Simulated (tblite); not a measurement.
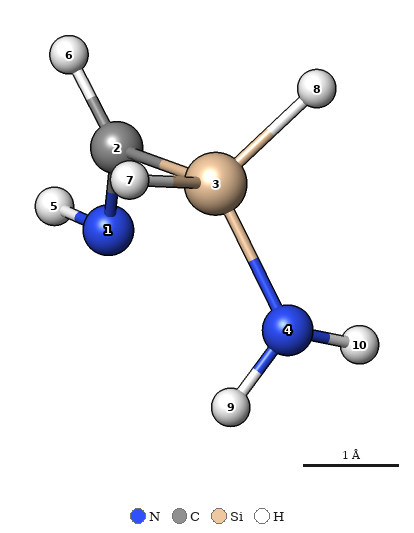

Figure 1. The structure as given in the input (ball-and-stick view, seen at a tilt; atoms are numbered from 1 in the order of the input). Bond lengths as drawn: C–H 1.10 Å, C–N 1.26 Å, C–Si 1.91 Å, H–N 1.01 to 1.02 Å, H–Si 1.46 Å and N–Si 1.72 Å.

# Energy and gradient calculation, with input and output: CH6N2Si (charge +1)

- system: CH6N2Si, charge +1, multiplicity 2
- method: GFN2-xTB, R-SCC (tblite 0.8.0)

The geometry is that of the parent species in another charge or spin state. The geometry comes from this level: GFN2-xTB.

**Log**
```
------------------------------------------------------------
  cycle        total energy    energy error   density error
------------------------------------------------------------
      1     -11.93064558506  -1.2092784E+01   2.5462665E-01
      2     -12.11374520082  -1.8309962E-01   1.4226477E-01
      3     -12.19048255830  -7.6737357E-02   1.3280456E-01
      4     -12.23652715315  -4.6044595E-02   1.0558683E-01
      5     -12.23140563383   5.1215193E-03   8.7002489E-02
      6     -12.23009513175   1.3105021E-03   6.1318853E-02
      7     -12.24897743200  -1.8882300E-02   2.8251775E-02
      8     -12.25331396181  -4.3365298E-03   1.1916727E-02
      9     -12.25377748635  -4.6352454E-04   7.0973881E-03
     10     -12.25386506157  -8.7575228E-05   3.1034795E-03
     11     -12.25393812458  -7.3063011E-05   9.1306057E-04
     12     -12.25393825471  -1.3012987E-07   6.3171708E-04
     13     -12.25394071475  -2.4600385E-06   1.7649267E-04
     14     -12.25394071480  -5.0587090E-11   6.6745419E-05
     15     -12.25394074656  -3.1756427E-08   9.8459943E-06
     16     -12.25394074594   6.1567285E-10   1.0729281E-05
     17     -12.25394074654  -5.9613825E-10   7.1333169E-06
     18     -12.25394074700  -4.5543835E-10   7.5823820E-07
------------------------------------------------------------

 total:                                   0.012 sec
Potential energy: -333.446712 eV
Dipole: 2.4046 D
Charges: [-0.1346  0.0256  0.5221 -0.3113  0.2547  0.1528  0.0181  0.0123  0.23
  0.2304]
Forces (eV/angstrom):
N    -2.079327   -1.259001    1.530259
C     0.779078    1.054114   -2.768235
Si    0.500925   -0.297876    1.975448
N    -0.742210   -0.013053   -0.873330
H     0.653579    0.309970   -0.157313
H     0.333374    0.012785    0.447104
H    -0.023680   -0.008776   -0.316705
H    -0.066821    0.106306   -0.281450
H     0.413858   -0.146772    0.155290
H     0.231224    0.242303    0.288933
```

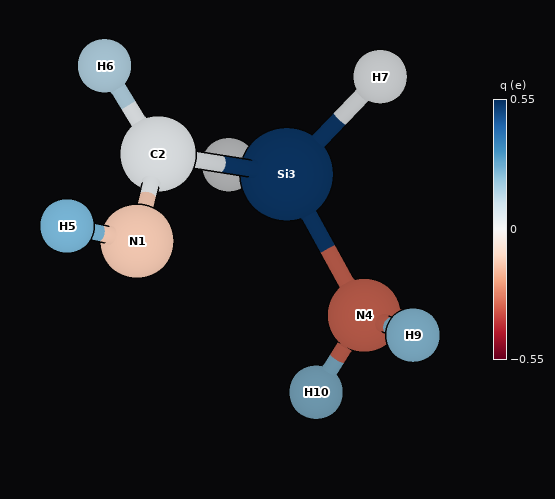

Figure 2. Mulliken charges, as the colour of each atom (ball-and-stick view, seen at a tilt; atoms are numbered from 1 in the order of the input). By element: N −0.31 to −0.13, C +0.03, Si +0.52 and H +0.01 to +0.25 e.

The run was set up as follows.

**Input (script.py)**
```python
# GFN2-xTB energy and gradient with ASE
import json
import numpy as np
from ase import Atoms
from tblite.ase import TBLite
from ase.units import Debye

atoms = Atoms(
    symbols=["N", "C", "Si", "N", "H", "H", "H", "H", "H", "H"],
    positions=[
        [-0.320540, 0.343010, -1.781100],
        [-0.960640, -0.172540, -0.827430],
        [-0.132790, -0.300240, 0.885420],
        [1.463940, 0.332650, 0.977520],
        [-0.807330, 0.390430, -2.678650],
        [-1.988850, -0.552980, -0.944180],
        [-0.046920, -1.722870, 1.221680],
        [-0.950050, 0.461920, 1.831720],
        [2.170690, -0.112260, 0.412240],
        [1.572510, 1.332890, 0.902770],
    ],
)
start = atoms.get_positions()

atoms.calc = TBLite(method="GFN2-xTB", charge=1, multiplicity=2, accuracy=0.1)
print(f"Potential energy: {atoms.get_potential_energy():.6f} eV")
print(f"Dipole: {np.linalg.norm(atoms.get_dipole_moment()) / Debye:.4f} D")
print("Charges:", np.round(atoms.get_charges(), 4))
print("Forces (eV/angstrom):")
for a, F in zip(atoms, atoms.get_forces()):
    print(f"{a.symbol:<2} {F[0]:11.6f} {F[1]:11.6f} {F[2]:11.6f}")
json.dump(dict(energy=atoms.get_potential_energy(), forces=atoms.get_forces().tolist(), dipole=atoms.get_dipole_moment().tolist(), charges=atoms.get_charges().tolist(),
               symbols=atoms.get_chemical_symbols(), start=start.tolist(), final=atoms.positions.tolist()), open("results.json", "w"))
```

Run as:
```bash
python script.py
```

**Key numbers**

```json
{"quantity": "outcome", "value": "converged"}
{"quantity": "total energy", "value": "−12.253941 hartree"}
{"quantity": "largest force", "value": "3.063 eV/Å"}
{"quantity": "hardware", "value": "1 thread of Intel Xeon @ 2.50GHz (Skylake/Cascade Lake), 189 GiB of memory available, shared host"}
{"quantity": "peak memory", "value": "0.067 GiB"}
```

**Notes**

Also noted for this run: no spin polarisation.

Timing: the tblite run behind this (10 atoms in its input) needed 0.41 s on one thread of Intel Xeon at 2.5 GHz (Skylake/Cascade Lake). The machine was shared with other jobs.
